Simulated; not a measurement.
# ZrBiF6: what a guessed cell relaxes into, part 3 of 3

The task: take a trial cell of ZrBiF6 to zero force and stress.

DFT PBE, scalar-relativistic, plane waves, PAW. The steps go on from the part before.

### Step 4. Full relaxation

The end of the coarse run is made exact in the group found at a tolerance of 0.06 Å and reduced to its primitive cell.

File input.yaml:

```yaml
crystal:
  lattice:
    - [0.0, 4.4921933518, 4.4921933518]
    - [4.4921933518, 0.0, 4.4921933518]
    - [4.4921933518, 4.4921933518, 0.0]
  atoms:
    - { symbol: Zr, position: [0.5, 0.5, 0.5] }
    - { symbol: Bi, position: [0.0, 0.0, 0.0] }
    - { symbol: F, position: [0.7265631374, 0.2734368626, 0.2734368626] }
    - { symbol: F, position: [0.2734368626, 0.7265631374, 0.2734368626] }
    - { symbol: F, position: [0.2734368626, 0.2734368626, 0.7265631374] }
    - { symbol: F, position: [0.2734368626, 0.7265631374, 0.7265631374] }
    - { symbol: F, position: [0.7265631374, 0.2734368626, 0.7265631374] }
    - { symbol: F, position: [0.7265631374, 0.7265631374, 0.2734368626] }
basis:
  ecutwfc: 420
kpoints:
  mp_grid: { grid: [8, 8, 8] }
hamiltonian:
  xc: pbe
scf:
  occupations: { method: gaussian, width: 0.1 }
output:
  forces: true
  stress: true
  eigenvalues: true
  write_density: true
  write_potential: true
  elf: true
  volumetric_format: npy
relax:
  adjacent_minimum: "off"
  f_tol: 0.01
  max_steps: 80
  cell: { stress_tol: 0.05 }
```

Launch:

```sh
$ dft run input.yaml --threads 1 --pin off --max-ram 2048MiB --backend cpu --events-out ev --progress --plain --runs-dir out
```

Output:

```text
Warning: RAYON_NUM_THREADS=1 ignored (pool sized by the plan → 1); use --threads N
Engine: dft, aarch64-unknown-linux-gnu
Pseudopotentials: kind: paw
Pseudopotential: Zr, paw, valence charge 12, recommended cutoff 420 eV (normal), Zr.paw
Pseudopotential: Bi, paw, valence charge 15, recommended cutoff 420 eV (normal), Bi.paw
Pseudopotential: F, paw, valence charge 7, recommended cutoff 420 eV (normal), F.paw
Functional definition: PBE
  parameter kappa = 0.804
  parameter beta = 0.06672455060314922
  exchange = pbe_x(kappa = kappa, mu = beta*pi^2/3)
  correlation = pbe_c(beta = beta)
Crystal: 8 atoms, lattice volume = 181.303 Å³
Basis set: ecut = 420 eV, 3527 PW (Γ), exchange–correlation on 90×90×90 points (8 copies of the dense FFT grid, shifted against one another)
Bands: 43, of which v1, the nominal top of the filled ones, is band 35 counted from 1 (34 counted from 0)
Symmetry: 48 space group operations
Space group: Fm-3m (ITA 225), of the structure as read, at distance tolerance 5.7e-5 Å
k-points: 29 of 512
Non-local potential: Zr, projectors of the file, l = 0: 3, l = 1: 2, l = 2: 2, l = 3: 2
Non-local potential: Bi, projectors of the file, l = 0: 2, l = 1: 2, l = 2: 2, l = 3: 2
Non-local potential: F, projectors of the file, l = 0: 2, l = 1: 2, l = 2: 1
PAW form: soft (Blöchl's): semilocal exchange-correlation on the pseudo side does not see the compensation charge
PAW one-centre angular grid: Zr, 590 points (default); XC on 64 Gauss nodes
PAW one-centre angular grid: Bi, 590 points (default); XC on 64 Gauss nodes
PAW one-centre angular grid: F, 110 points (default); XC on 64 Gauss nodes
Initial density: superposition of atomic densities (neutral atoms: chi_scale 0, normalization atom), corrected by the library's trained network
Initial wavefunctions: pseudopotential atomic-orbital guess
Functional: x = pbe(κ = 0.804, μ = 0.2195149727645171), c = pbe(β = 0.06672455060314922)
SCF iter   1: F=—  HF=-21437.110590 eV  |F-HF|=—  |Δ(HF+E_count)|=         —  Δρ=3.41e-3  dr2=5.31e-2  ethr=1.77e-3  ⟨swp⟩=6.3  Hψ=5002  notcnv=0
preconditioner: auto → LDOS  [metal: Δε(μ)=0.010 eV  Ē_g=15.922 eV  σ=0.100 eV  W_gap=0.05  n_scr=50 (ndim 8)  ℏωp=21.5 eV  f_vac=0.362  D(μ)=8.10/eV (n_scr^D=64)  β→1.0]
SCF iter   2: F=—  HF=-21437.107235 eV  |F-HF|=—  |Δ(HF+E_count)|=   3.36e-3  Δρ=2.01e-3  dr2=1.95e-2  ethr=7.70e-5  ⟨swp⟩=2.0  Hψ=1818  notcnv=0  defer=33
SCF iter   3: F=—  HF=-21437.104269 eV  |F-HF|=—  |Δ(HF+E_count)|=   2.97e-3  Δρ=1.77e-3  dr2=8.14e-3  ethr=2.83e-5  ⟨swp⟩=2.2  Hψ=1870  notcnv=0  defer=33
SCF iter   4: F=—  HF=-21437.102957 eV  |F-HF|=—  |Δ(HF+E_count)|=   1.31e-3  Δρ=9.02e-4  dr2=2.42e-3  ethr=1.18e-5  ⟨swp⟩=2.1  Hψ=1777  notcnv=0  defer=33
SCF iter   5: F=—  HF=-21437.102453 eV  |F-HF|=—  |Δ(HF+E_count)|=   5.04e-4  Δρ=3.53e-4  dr2=4.65e-4  ethr=3.51e-6  ⟨swp⟩=2.6  Hψ=1757  notcnv=0  defer=33
SCF iter   6: F=—  HF=-21437.102426 eV  |F-HF|=—  |Δ(HF+E_count)|=   2.64e-5  Δρ=1.82e-4  dr2=5.29e-5  ethr=6.74e-7  ⟨swp⟩=2.0  Hψ=1993  notcnv=0  defer=33
SCF iter   7: F=—  HF=-21437.102522 eV  |F-HF|=—  |Δ(HF+E_count)|=   9.54e-5  Δρ=3.27e-5  dr2=4.16e-6  ethr=7.67e-8  ⟨swp⟩=2.0  Hψ=2021  notcnv=0  defer=38
SCF iter   8: F=-21437.102521 eV  HF=-21437.102521 eV  |F-HF|=2.87e-8  |Δ(HF+E_count)|=   6.54e-7  Δρ=6.08e-6  dr2=6.55e-8  ethr=1.45e-10  ⟨swp⟩=14.0  Hψ=11009  notcnv=0
SCF 1 converged in 8 iterations: F = -21437.102521 eV  dr2 = 6.55e-8
relax step   1: F+E_penalty+E_count = -21437.10252125 eV  Δ(F+E_penalty+E_count) = +0.000e0 eV  max|allowed force component| = 2.016e-2 eV/Å  Δτ_max = 0.0000 Å  P = +0.228 GPa  Ω = 181.303 Å³  (8 SCF iters, dr2 threshold 1.00e-7 eV, accepted)
Crystal: 8 atoms, lattice volume = 182.168 Å³
Initial density: handed on by an earlier stage of this run
Initial wavefunctions: those handed on with the density
iter 1 solved again at ethr=7.16e-7 eV; its pass at ethr=3.10e-3 eV (dr2=4.94e-4 eV) is discarded
SCF iter   1: F=—  HF=-21437.100747 eV  |F-HF|=—  |Δ(HF+E_count)|=         —  Δρ=3.49e-4  dr2=4.28e-4  ethr=7.16e-7  ⟨swp⟩=2.0  Hψ=5765  notcnv=0
preconditioner: auto → LDOS  [metal: Δε(μ)=0.029 eV  Ē_g=15.837 eV  σ=0.100 eV  W_gap=0.16  n_scr=50 (ndim 8)  ℏωp=21.5 eV  f_vac=0.360  D(μ)=8.01/eV (n_scr^D=64)  β→1.0]
SCF iter   2: F=—  HF=-21437.100603 eV  |F-HF|=—  |Δ(HF+E_count)|=   1.44e-4  Δρ=1.79e-4  dr2=8.87e-5  ethr=6.20e-7  ⟨swp⟩=2.0  Hψ=1877  notcnv=0
SCF iter   3: F=—  HF=-21437.100740 eV  |F-HF|=—  |Δ(HF+E_count)|=   1.37e-4  Δρ=1.01e-4  dr2=1.76e-5  ethr=1.29e-7  ⟨swp⟩=2.0  Hψ=2105  notcnv=0
SCF iter   4: F=—  HF=-21437.100734 eV  |F-HF|=—  |Δ(HF+E_count)|=   6.27e-6  Δρ=3.06e-5  dr2=1.35e-6  ethr=2.55e-8  ⟨swp⟩=2.0  Hψ=2142  notcnv=0
SCF iter   5: F=—  HF=-21437.100734 eV  |F-HF|=—  |Δ(HF+E_count)|=   8.71e-9  Δρ=6.69e-6  dr2=1.41e-7  ethr=1.96e-9  ⟨swp⟩=2.8  Hψ=2485  notcnv=0
SCF iter   6: F=-21437.100734 eV  HF=-21437.100734 eV  |F-HF|=8.25e-8  |Δ(HF+E_count)|=   1.96e-8  Δρ=4.38e-6  dr2=1.02e-7  ethr=1.89e-10  ⟨swp⟩=9.7  Hψ=8331  notcnv=0
the search or the solves at the SCF's close seem to have found levels that the self-consistency loop had missed (the run counts 1). By its estimate they hold under 1e-12 electrons; where the run keeps them, the occupations were computed again with them
SCF 2 converged in 6 iterations: F = -21437.100734 eV  dr2 = 1.02e-7
relax step   2: F+E_penalty+E_count = -21437.10073380 eV  Δ(F+E_penalty+E_count) = +1.787e-3 eV  max|allowed force component| = 2.050e-3 eV/Å  Δτ_max = 0.0013 Å  P = -0.052 GPa  Ω = 182.168 Å³  energy of the carried Pulay correction = -2.174e-3 eV  (6 SCF iters, dr2 threshold 1.30e-7 eV, accepted)
Crystal: 8 atoms, lattice volume = 181.963 Å³
iter 1 solved again at ethr=3.84e-8 eV; its pass at ethr=3.10e-3 eV (dr2=2.65e-5 eV) is discarded
SCF iter   1: F=—  HF=-21437.101173 eV  |F-HF|=—  |Δ(HF+E_count)|=         —  Δρ=9.37e-5  dr2=2.32e-5  ethr=3.84e-8  ⟨swp⟩=2.0  Hψ=5723  notcnv=0
preconditioner: auto → LDOS  [metal: Δε(μ)=0.030 eV  Ē_g=15.837 eV  σ=0.100 eV  W_gap=0.17  n_scr=50 (ndim 8)  ℏωp=21.5 eV  f_vac=0.360  D(μ)=7.99/eV (n_scr^D=64)  β→1.0]
SCF iter   2: F=—  HF=-21437.101169 eV  |F-HF|=—  |Δ(HF+E_count)|=   3.63e-6  Δρ=3.93e-5  dr2=4.68e-6  ethr=3.36e-8  ⟨swp⟩=2.2  Hψ=1872  notcnv=0
SCF iter   3: F=—  HF=-21437.101286 eV  |F-HF|=—  |Δ(HF+E_count)|=   1.17e-4  Δρ=2.25e-5  dr2=9.61e-7  ethr=6.78e-9  ⟨swp⟩=2.1  Hψ=2116  notcnv=0
SCF iter   4: F=—  HF=-21437.101285 eV  |F-HF|=—  |Δ(HF+E_count)|=   3.38e-7  Δρ=6.91e-6  dr2=8.78e-8  ethr=1.39e-9  ⟨swp⟩=2.0  Hψ=2142  notcnv=0
SCF iter   5: F=-21437.101285 eV  HF=-21437.101285 eV  |F-HF|=1.60e-9  |Δ(HF+E_count)|=   8.73e-9  Δρ=1.44e-6  dr2=2.28e-9  ethr=9.62e-12  ⟨swp⟩=6.2  Hψ=8203  notcnv=0
SCF 3 converged in 5 iterations: F = -21437.101285 eV  dr2 = 2.28e-9
relax step   3: F+E_penalty+E_count = -21437.10128522 eV  Δ(F+E_penalty+E_count) = -5.514e-4 eV  max|allowed force component| = 1.861e-3 eV/Å  Δτ_max = 0.0006 Å  P = +0.003 GPa  Ω = 181.963 Å³  energy of the carried Pulay correction = -1.660e-3 eV  (5 SCF iters, dr2 threshold 6.64e-9 eV, accepted)
Initial wavefunctions: pseudopotential atomic-orbital guess (no wavefunctions were taken with the density)
iter 1 solved again at ethr=6.56e-8 eV; its pass at ethr=3.10e-3 eV (dr2=4.53e-5 eV) is discarded
SCF iter   1: F=—  HF=-21437.102959 eV  |F-HF|=—  |Δ(HF+E_count)|=         —  Δρ=3.48e-5  dr2=3.43e-7  ethr=6.56e-8  ⟨swp⟩=3.9  Hψ=8790  notcnv=0
preconditioner: auto → LDOS  [metal: Δε(μ)=0.030 eV  Ē_g=15.838 eV  σ=0.100 eV  W_gap=0.17  n_scr=50 (ndim 8)  ℏωp=21.5 eV  f_vac=0.360  D(μ)=7.98/eV (n_scr^D=64)  β→1.0]
SCF iter   2: F=—  HF=-21437.103103 eV  |F-HF|=—  |Δ(HF+E_count)|=   1.44e-4  Δρ=1.67e-5  dr2=2.29e-7  ethr=4.97e-10  ⟨swp⟩=2.0  Hψ=2262  notcnv=0
SCF iter   3: F=—  HF=-21437.103103 eV  |F-HF|=—  |Δ(HF+E_count)|=   5.68e-8  Δρ=2.65e-6  dr2=3.87e-9  ethr=3.31e-10  ⟨swp⟩=2.0  Hψ=2080  notcnv=0
SCF iter   4: F=—  HF=-21437.103103 eV  |F-HF|=—  |Δ(HF+E_count)|=  1.09e-11  Δρ=3.99e-7  dr2=2.62e-10  ethr=5.61e-12  ⟨swp⟩=2.0  Hψ=2135  notcnv=0
SCF iter   5: F=-21437.103103 eV  HF=-21437.103103 eV  |F-HF|=4.73e-11  |Δ(HF+E_count)|=  4.73e-11  Δρ=1.27e-7  dr2=5.71e-11  ethr=1.00e-12  ⟨swp⟩=8.3  Hψ=6914  notcnv=0
SCF 4 converged in 5 iterations: F = -21437.103103 eV  dr2 = 5.71e-11
relax step   4: F+E_penalty+E_count = -21437.10310298 eV  Δ(F+E_penalty+E_count) = -1.818e-3 eV  max|allowed force component| = 1.811e-3 eV/Å  Δτ_max = 0.0000 Å  P = +0.022 GPa  Ω = 181.963 Å³  stress off target by 2.24e-2 GPa  SCF on the basis re-selected at this cell (its energy is not comparable with the rows above)  (5 SCF iters)
basis re-selected at this cell: Δ(F+E_penalty+E_count) = -1.818e-3 eV, ΔP = +0.020 GPa vs the last step (what re-selecting the basis moved, of the pressure what is left beyond the Pulay correction that the steps carried, after the strain that the cell walked since its last selection, with what the two solves' SCF thresholds leave and, on support functions, any second-order correction that the steps lacked; it is no measure of the basis error at this ecutwfc). This SCF's stress stands 2.24e-2 GPa from its target on what of the cell is left free (relax.cell.stress_tol is 5.00e-2 GPa) and its largest allowed force component is 1.81e-3 eV/Å (relax.f_tol is 1.00e-2 eV/Å): within both
WARN: The input density's exchange-correlation potential varies sharply where the density is thin. Do not read a vacuum level from v_tot or v_xc, or from such a field of the output density. On a cell that repeats whose density bears no net charge and no dipole along the vacuum's axis use v_es (v_loc + v_h of the components); under efield.dipole_correction with no amplitude use v_es + v_field, which holds any external_charges[].barrier, or the levels of the report's work_function block, which leave it out; under a non-zero efield.amplitude the vacuum is tilted and has no level; on a cell that repeats and bears such a dipole with no correction it is tilted too, and efield.dipole_correction with no amplitude gives each side of its ramp a level where efield: is served; in a cell that repeats whose density bears a net charge (total_charge, or a fill off its count) it is curved and has none; of a slab under crystal.periodic whose density bears no net charge use v_es, which has a level on each side, short of where the two are joined; of another it falls or rises all the way out and has none; of a slab beside external_charges read slab_vacuum_level instead, which it has where they leave it neutral. The grid or the basis barely resolves most such structure, and the values can differ between equally converged runs; as a rule a tighter scf.convergence.dr2_threshold does not remove it. Where the density itself ripples (under the LDA too) a higher basis.ecutwfc lessens it. The files hold the spikes' plane waves up to the density's cutoff. Files: v_tot and the like, and their columns of v_z.tsv (output.write_potential); v_xc and the like, and their columns of v_comp_z.tsv (output.write_potential_components); where files of the output density stand in their place, no point of their own thin density is over the threshold below, and this is of outcome.potential() and, of a run that writes arrays (npy), the arrays of these names. Measured: with its Gaussian average of σ = 0.25 Å subtracted twice, the exchange-correlation potential is over 0.1 eV at 136 of the grid points where the equally averaged density (valence and model cores) is under 1e-3 e/Å³, and 1.72 eV at the most among them, at an averaged density of 8.6e-4 e/Å³. See output.write_potential in the manual, Limitations
SCF converged after 5 iterations
Free energy (F): -21437.103103 eV
Harris-Foulkes:  -21437.103103 eV  (|F-HF|=4.73e-11)
Internal energy: -21437.063189 eV  (E = F + TS)
E sigma→0 (E₀):  -21437.083146 eV
Entropy (-TS):   -0.039914 eV (-4.989 meV/atom)
Fermi energy:    4.833415 eV
--- Per-component energies (eV) ---
  E_band       = -794.879412
  E_kinetic    = 1867.916084
  E_local      = -8188.601054  (includes V_loc(G=0)·N_el)
  E_nonlocal   = 1077.830626
  E_hartree    = 3076.994687
  E_xc         = -790.982269
  E_vxc        = -946.938529  (∫ρ·V_xc dr)
  E_paw        = -14816.998759  (= ΣΔE_a)
  E_vpaw       = -759.087754  (= ΣTr[D̂ρ^β])
  E_aug_tail   = 0.011929  (compensation charges beyond the density's cutoff)
  E_ewald      = -3663.234434
  E_smearing   = -0.039914  (= −TS)
  E_closure    = 0.000000  (closes the sum)
  Σ components = -21437.103103   (vs F -21437.103103, Δ=0.00e0)
--- Forces (eV/Å), atoms counted from 1 ---
  atom   1  Zr     0.00000000    -0.00000000    -0.00000000
  atom   2  Bi    -0.00000000     0.00000000    -0.00000000
  atom   3  F     -0.00181094    -0.00000000    -0.00000000
  atom   4  F     -0.00000000    -0.00181094    -0.00000000
  atom   5  F      0.00000000     0.00000000    -0.00181094
  atom   6  F      0.00181094     0.00000000     0.00000000
  atom   7  F      0.00000000     0.00181094     0.00000000
  atom   8  F     -0.00000000    -0.00000000     0.00181094
  max |Σ_I F_I| component: 6.94e-18 eV/Å
--- Stress (GPa, compression-positive) ---
        0.022418      -0.000000       0.000000
       -0.000000       0.022418      -0.000000
        0.000000      -0.000000       0.022418
  P = ⅓ Tr σ = 0.0224 GPa (0.224 kbar)
--- Band table (eV; the first three rows and the last of 29) ---
  k-point 0: bands = ["-47.0947", "-25.5990", "-25.5990", "-25.5990", "-21.1970", "-21.1970", "-20.9414", "-20.5991", "-20.5991", "-20.5991", "-20.2084", "-20.2084", "-20.0781", "-20.0781", "-20.0781", "-8.1426", "-3.7433", "-3.7433", "-3.0999", "-3.0999", "-3.0999", "-2.9249", "-2.9249", "-2.9249", "-1.8616", "-1.8372", "-1.8372", "-1.8372", "-1.7236", "-1.7236", "-1.7236", "-1.2994", "-1.2994", "-1.2994", "5.3714", "5.3714", "5.3714", "5.8630", "5.8630", "5.8630", "6.9176", "9.3650", "9.3650"]
  k-point 1: bands = ["-47.0947", "-25.5994", "-25.5991", "-25.5991", "-21.1748", "-21.1748", "-20.9316", "-20.5991", "-20.5991", "-20.5991", "-20.3356", "-20.3356", "-20.0891", "-19.9719", "-19.9719", "-8.1190", "-3.8725", "-3.8725", "-3.2630", "-2.9625", "-2.9625", "-2.8993", "-2.8861", "-2.8861", "-1.9855", "-1.8399", "-1.8399", "-1.7375", "-1.7375", "-1.7136", "-1.5837", "-1.3187", "-1.3187", "-1.3108", "5.2020", "5.2797", "5.2797", "5.8900", "5.8900", "5.9286", "7.1323", "9.4563", "9.4563"]
  k-point 2: bands = ["-47.0947", "-25.6003", "-25.5995", "-25.5995", "-21.1092", "-21.1092", "-20.9068", "-20.5990", "-20.5990", "-20.5990", "-20.5178", "-20.5178", "-20.1168", "-19.8522", "-19.8522", "-8.0601", "-4.0775", "-4.0775", "-3.5597", "-2.8719", "-2.8719", "-2.8667", "-2.6472", "-2.6472", "-2.0645", "-1.8699", "-1.8699", "-1.7490", "-1.7490", "-1.6866", "-1.3713", "-1.3713", "-1.3403", "-1.2587", "4.9175", "5.0837", "5.0837", "5.9380", "5.9380", "6.0149", "7.6400", "9.6708", "9.6708"]
  k-point 28: bands = ["-47.0947", "-25.6005", "-25.5994", "-25.5994", "-21.2026", "-21.0844", "-20.8578", "-20.6430", "-20.5990", "-20.5990", "-20.5990", "-20.2113", "-20.0797", "-20.0797", "-19.8233", "-8.1278", "-4.1959", "-3.3741", "-3.1127", "-3.0558", "-3.0558", "-2.7569", "-2.7569", "-2.6567", "-2.0195", "-2.0195", "-1.9808", "-1.8493", "-1.7874", "-1.7874", "-1.5375", "-1.4667", "-1.4083", "-1.4083", "4.8978", "5.2135", "5.2135", "5.9623", "6.0136", "6.0136", "9.4881", "9.4881", "9.5301"]
--- Relaxed structure (3 steps of the walk, 3 accepted, 1 SCFs on fresh bases) ---
  F+E_penalty+E_count = -21437.10310298 eV   max|allowed force component| = 1.811e-3 eV/Å   (the final SCF, on the basis selected at the relaxed cell)
  cell:  # Å, volume = 181.9633 Å³
    - [7.483827673315397e-35, 4.497638719092349, 4.497638719092349]
    - [4.497638719092349, 4.904295581662006e-34, 4.497638719092349]
    - [4.497638719092349, 4.497638719092349, -1.0986895945931113e-34]
  atoms:
    - { symbol: Zr, position: [0.5, 0.5, 0.5] }
    - { symbol: Bi, position: [6.03381292599004e-21, 1.2067625851980246e-20, -3.016906462995002e-21] }
    - { symbol: F, position: [0.726477383294611, 0.27352261670538897, 0.273522616705389] }
    - { symbol: F, position: [0.27352261670538897, 0.726477383294611, 0.273522616705389] }
    - { symbol: F, position: [0.27352261670538897, 0.27352261670538897, 0.726477383294611] }
    - { symbol: F, position: [0.273522616705389, 0.726477383294611, 0.726477383294611] }
    - { symbol: F, position: [0.726477383294611, 0.273522616705389, 0.726477383294611] }
    - { symbol: F, position: [0.726477383294611, 0.726477383294611, 0.273522616705389] }
```

Wall time 61 s (1 thread of Arm Neoverse V1, shared host); peak memory 0.55 GiB.

Step by step:

| step | E - E(step 1) (eV/cell) | largest force component (eV/Å) | pressure (GPa) | volume (Å³) |
| --- | --- | --- | --- | --- |
| 1 | 0.0000 | 0.0202 | 0.23 | 181.30 |
| 2 | 0.0018 | 0.0021 | -0.05 | 182.17 |
| 3 | 0.0012 | 0.0019 | 0.00 | 181.96 |
| 4 | -0.0006 | 0.0018 | 0.02 | 181.96 |

Step 1 is the start. Step 4 repeats the geometry before it on a plane-wave basis chosen anew for that cell, so its energy need not be comparable with the rows above. The walk judges its steps with a correction for the finite basis (Pulay term) that this column leaves out, so accepted steps can climb here and lower ones be refused.

Lengths and angles in the start's conventional setting:

|  | before | after | change |
| --- | --- | --- | --- |
| a (Å) | 8.984 | 8.995 | +0.1 % |
| b (Å) | 8.984 | 8.995 | +0.1 % |
| c (Å) | 8.984 | 8.995 | +0.1 % |
| volume (Å³/atom) | 22.66 | 22.75 | +0.4 % |
| shortest distance (Å) | 2.036 | 2.037 | +0.1 % |
| space group (0.01 Å) | Fm-3m | Fm-3m | same |

The run keeps the 48 symmetry operations of the start, so it could not have lowered the symmetry.

The maps below are laid out on this run's own conventional cell (a, b, c = 8.995, 8.995, 8.995 Å).

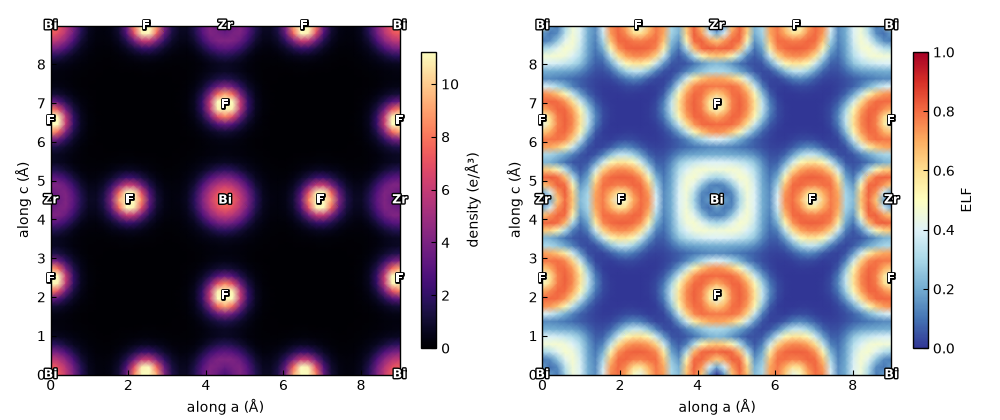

Density (left) and ELF (right) in a lattice plane of the grid's cell (edges 9.00 and 9.00 Å, at 0.000 of the third edge), which holds Zr and Bi and F. Only atoms in the plane are labelled; the density scale stops at 11.21 e/Å³. Both are smooth fields of the valence electrons: close to the nuclei they are not physical.

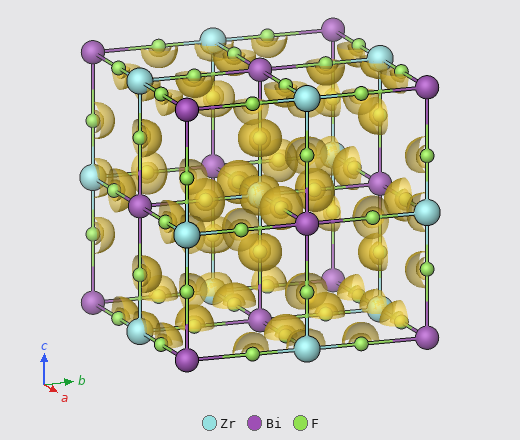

Surface of ELF = 0.76, drawn in one cell.

Maxima of ELF outside the ion cores: 0.82 in the shell around F, 0.6 Å from F.

### Step 5. Summary of results

This closing draws on all 3 parts. Changes of volume or cell count from the first structure of part 1.

| quantity | value |
| --- | --- |
| symmetry at the end (tolerance 0.05 Å) | space group Fm-3m (No. 225) |
| conventional cell | a = 8.995 Å, b = 8.995 Å, c = 8.995 Å, α = 90.00°, β = 90.00°, γ = 90.00° |
| volume | 22.75 Å³/atom |
| energy over the elements (uncorrected; H, N, O, F and Cl as molecules) | -2.89 eV/atom |
| gap on the mesh | none (metal) |

**Reading.** The space group Fm-3m (No. 225) is kept, and the volume per atom grows by 18.5 % from the first guess. A negative formation energy is needed for stability but isn't enough; other structures and compounds were not set against it here. No finished test with a distortion of lower symmetry is shown, so the end may be a saddle point. The runs treat Bi without spin-orbit coupling. The final runs have no spin polarisation, so no magnetic state was tried and one may lie lower.
